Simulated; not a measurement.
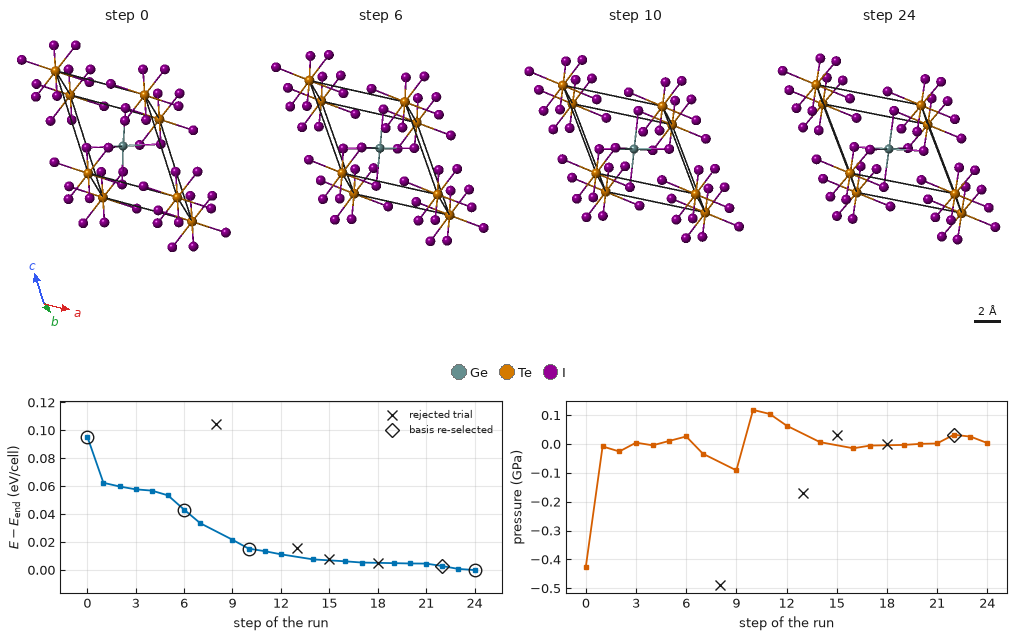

Frames of a relaxation of solid GeTeI6 (built on the LaAlH6-166 type type), marked on the history of the run. A ball-and-stick model of the cell of the calculation, seen from a free direction.

Case: shaken.

Level of theory: DFT, PBEsol, plane waves, PAW. Settings: plane-wave cutoff 420 eV; k-point mesh 4 × 4 × 4; occupations fermi dirac; smearing width 0.05 eV; no spin polarisation; cell and atoms relaxed; force threshold 0.01 eV/Å; at most 120 steps.

What happens along the run?

Answer. The run was cut off at its time limit before the relaxation converged, so the last structure is only a point on the way. The largest moves relative to the cell, 0.70 Å, are those of I atoms. Largest moves by element: I 0.70 Å, Ge 0.06 Å, Te 0.03 Å. The volume changes by −13.1 %, with a 8.585 → 9.638 Å (+12.3 %), b 8.478 → 7.409 Å (−12.6 %), c 8.390 → 7.369 Å (−12.2 %), α 112.0° → 107.3°, β 112.0° → 114.2°, γ 112.3° → 114.1°. Near-neighbour distances that change, for instance: Ge–I 3.115 → 2.977 Å, Ge–I 3.040 → 2.991 Å, Ge–I 2.945 → 2.986 Å, I–Te 2.988 → 2.951 Å. Bond angles that change, for instance: I–Ge–I 177.1° → 179.7°, I–Te–I 89.3° → 86.9°. The space group stays P1 (No. 1). Over 19 accepted moves (24 points after the start) the energy falls by 95.6 meV per cell of the calculation. The largest force component goes from 0.22 to 0.013 eV/Å. The pressure goes from −0.42 to 0.00 GPa. The line search rejected the trial steps at points 8, 13, 15, 18 of the run. At 1 point the geometry stayed and the basis and grid were re-selected for the new cell (energy shift of 1.8 meV per cell of the calculation at most each time). Cost: 15 min on 4 threads of Arm Neoverse V1, with other jobs on the host, peak memory 1.5 GiB. From step 0 to 6: an I atom moves most (0.40 Å), volume −5.6 %, energy −52.3 meV per cell of the calculation. From step 6 to 10: an I atom moves most (0.23 Å), volume −5.0 %, energy −27.9 meV per cell of the calculation. From step 10 to 24: an I atom moves most (0.28 Å), volume −3.0 %, energy −15.3 meV per cell of the calculation.
